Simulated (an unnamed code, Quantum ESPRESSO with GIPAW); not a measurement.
# From a model of amorphous B₄Si₁₃O₃₂ to its ²⁹Si spectrum

The model of amorphous boron-doped silica has 49 atoms (B₄Si₁₃O₃₂). It was melted and quenched by classical molecular dynamics and then relaxed with PBE. GIPAW shieldings (PBE, Quantum ESPRESSO) of its 13 Si atoms became shifts by a line fitted to 11 measured values of crystals (zero: tetramethylsilane), with a scatter of 1.4 ppm. The spectrum is drawn for fast spinning at 18.8 T, each atom's line broadened by 4 ppm.

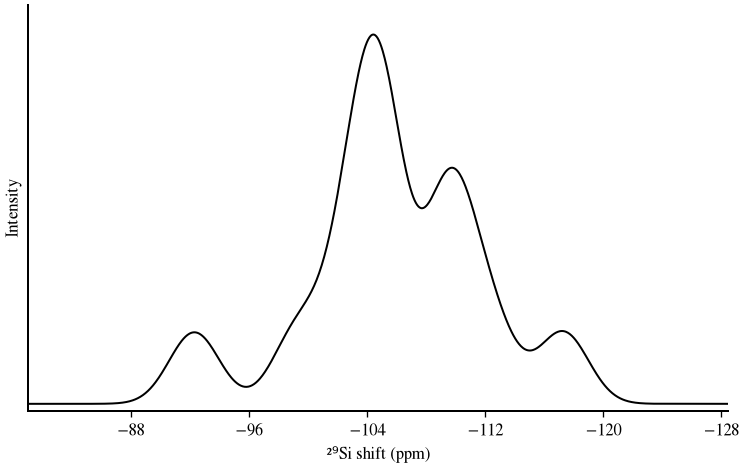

The isotropic shifts run from −92.3 to −117.3 ppm. Each atom has its own shift. A real glass has so many that they merge into a smooth band; with 13 atoms single humps mean little.

Unless a measurement is named, the values are calculated.

Wall times in the study that this comes from, which may hold more runs than are used here (PBE, Si13B4O32, 49 atoms), on shared hosts:

| program | run | k-mesh | cutoff | hardware | wall time |
| --- | --- | --- | --- | --- | --- |
| unnamed code | cell relaxation | 2×2×2 | 420 eV | 4 threads of Arm Neoverse V1 | 8.9 min |
| unnamed code | SCF and fields at the nuclei | 2×2×2 | 420 eV | 4 threads of Arm Neoverse V1 | 43 s |

Each time is that of one step. Some steps read the files of earlier runs, which need not all be listed here.

[This study's Quantum ESPRESSO runs used a patched development version (8.0dev).]
